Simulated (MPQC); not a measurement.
# UB3LYP-star/4-31G (Cartesian functions) run of H2S2

Aim: the energy change on altering one bond length of H2S2 at UB3LYP*/4-31G (Cartesian functions), from 2 runs. 

The calculation is run with MPQC 2.3.1.

9 further runs of the same task are left out: 1 that didn't finish, 8 set aside as unsound or not needed.

### 1 The molecule

The species is H2S2 (4 atoms), meant as a singlet with charge 0. The shape is that of a GFN2-xTB optimisation.

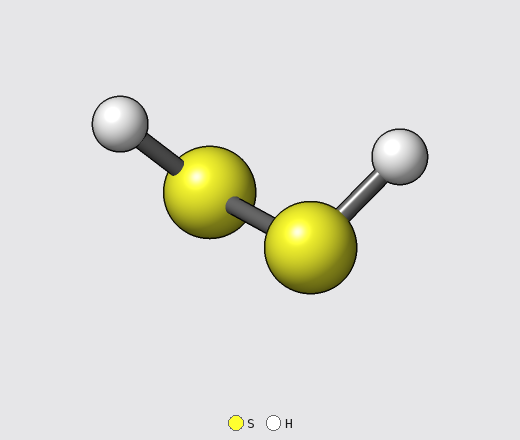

Viewed from a chosen angle; sulfur yellow, hydrogen white.

### 2 A single-point energy at UB3LYP-star/4-31G (Cartesian functions)

Contents of mol.in:

```
molecule<Molecule>: (
    symmetry = auto
    unit = angstrom
    { atoms geometry } = {
        S  [ -0.427380      -0.511820      -0.893940 ]
        S  [ -0.422510       0.717510       0.740680 ]
        H  [ 0.706880      -0.077850      -1.459730 ]
        H  [ 0.143010      -0.127830       1.612990 ]
    }
)
basis<GaussianBasisSet>: (
    name = "4-31G"
    molecule = $:molecule
)
mpqc: (
    checkpoint = no
    savestate = no
    restart = no
    do_energy = yes
    do_gradient = no
    optimize = no
    mole<UKS>: (
        molecule = $:molecule
        basis = $:basis
        total_charge = 0
        multiplicity = 1
        memory = 1000000000
        print_evals = yes
        print_npa = yes
        maxiter = 80
        functional<SumDenFunctional>: (
            a0 = 0.15
            coefs = [ 0.85 0.72 0.19 0.81 ]
            funcs: [ <SlaterXFunctional>: () <Becke88XFunctional>: () <VWN1LCFunctional>: ( rpa = yes ) <LYPCFunctional>: () ]
        )
        integrator<RadialAngularIntegrator>: ( grid = coarse )
        guess_wavefunction<UHF>: (
            molecule = $:molecule
            total_charge = 0
            multiplicity = 1
            memory = 1000000000
            value_accuracy = 1e-3
            basis<GaussianBasisSet>: (
                name = "STO-3G"
                molecule = $:molecule
            )
        )
    )
)
```

On the command line:

```bash
mpqc mol.in > mol.out
```

Log (excerpt; [...] marks lines left out):

```text
MPQC: Massively Parallel Quantum Chemistry
[...]
      USCF::init: total charge = 0
[...]
      iter     1 energy = -787.0848207981 delta = 5.85758e-01
[...]
  Integrated electron density error = -0.000159070640
  iter     1 energy = -796.0844601292 delta = 3.50556e-01
  Integrated electron density error = -0.000313420153
  iter     2 energy = -796.4315639472 delta = 6.66370e-02
[...]
  Integrated electron density error = 0.000001962471
  iter    10 energy = -796.4540188837 delta = 1.06185e-05
  Integrated electron density error = 0.000001965569
  iter    11 energy = -796.4540179519 delta = 5.20196e-06
  Integrated electron density error = 0.000001967120
  iter    12 energy = -796.4540179520 delta = 2.55222e-06
  Integrated electron density error = 0.000001967585
  iter    13 energy = -796.4540179522 delta = 1.11596e-06
[...]
  <S^2>      = -0.000000
  total scf energy = -796.4540179522
Value of the MolecularEnergy: -796.4540179522
[...]
        symmetry = c1
[...]
        nbasis = 30
[...]
      nalpha = 17
      nbeta = 17
[...]
```

Run time: 2.9 s. Hardware: 1 thread of Intel Xeon at 2.50GHz (Skylake/Cascade Lake), shared host.

### 3 The distorted shape at the same level

Contents of run.in:

```
% H2S2
molecule<Molecule>: (
  symmetry = auto
  unit = angstrom
  { atoms geometry } = {
    S  [ -0.540847      -0.555233      -0.837340 ]
    S  [ -0.535977       0.674097       0.797280 ]
    H  [ 0.706880      -0.077850      -1.459730 ]
    H  [ 0.029543      -0.171243       1.669590 ]
  }
)
basis<GaussianBasisSet>: (
  name = "4-31G"
  molecule = $:molecule
)
mpqc: (
  checkpoint = no
  savestate = no
  restart = no
  do_energy = yes
  do_gradient = no
  optimize = no
  mole<UKS>: (
    molecule = $:molecule
    basis = $:basis
    total_charge = 0
    multiplicity = 1
    memory = 1000000000
    print_evals = yes
    print_npa = yes
    maxiter = 80
    functional<SumDenFunctional>: (
      a0 = 0.15
      coefs = [ 0.85 0.72 0.19 0.81 ]
      funcs: [ <SlaterXFunctional>: () <Becke88XFunctional>: () <VWN1LCFunctional>: ( rpa = yes ) <LYPCFunctional>: () ]
    )
    integrator<RadialAngularIntegrator>: ( grid = coarse )
    guess_wavefunction<UHF>: (
      molecule = $:molecule
      total_charge = 0
      multiplicity = 1
      memory = 1000000000
      value_accuracy = 1e-3
      basis<GaussianBasisSet>: (
        name = "STO-3G"
        molecule = $:molecule
      )
    )
  )
)
```

On the command line:

```bash
mpqc run.in > run.out
```

Log (excerpt; [...] marks lines left out):

```text
MPQC: Massively Parallel Quantum Chemistry
[...]
      USCF::init: total charge = 0
[...]
      iter     1 energy = -787.0537890446 delta = 5.86803e-01
[...]
  Integrated electron density error = -0.000118075707
  iter     1 energy = -796.0780522613 delta = 3.50427e-01
  Integrated electron density error = -0.000295664175
  iter     2 energy = -796.4300565567 delta = 6.69014e-02
[...]
  Integrated electron density error = -0.000001525326
  iter    11 energy = -796.4527902873 delta = 9.64228e-06
  Integrated electron density error = -0.000001523955
  iter    12 energy = -796.4527902907 delta = 4.92366e-06
  Integrated electron density error = -0.000001522843
  iter    13 energy = -796.4527902908 delta = 2.29754e-06
  Integrated electron density error = -0.000001522908
  iter    14 energy = -796.4527902905 delta = 1.14273e-06
[...]
  <S^2>      = -0.000000
  total scf energy = -796.4527902905
Value of the MolecularEnergy: -796.4527902905
[...]
        symmetry = c1
[...]
        nbasis = 30
[...]
      nalpha = 17
      nbeta = 17
[...]
```

Run time: 3.3 s. Hardware: 1 thread of Intel Xeon at 2.50GHz (Skylake/Cascade Lake), shared host.

### 4 Outcome

At UB3LYP*/4-31G (Cartesian functions):

| quantity | value |
| --- | --- |
| first shape: total energy | -796.45402 Eh |
| distorted shape: total energy | -796.45279 Eh |
| energy change with the S1–H3 bond stretched from 1.340 to 1.474 Å | 0.033 eV |

**Reading.** With the S1–H3 bond stretched from 1.340 to 1.474 Å the energy rises by 0.03 eV (3.2 kJ/mol). The first shape isn't relaxed at this level, so the change isn't measured from a minimum.
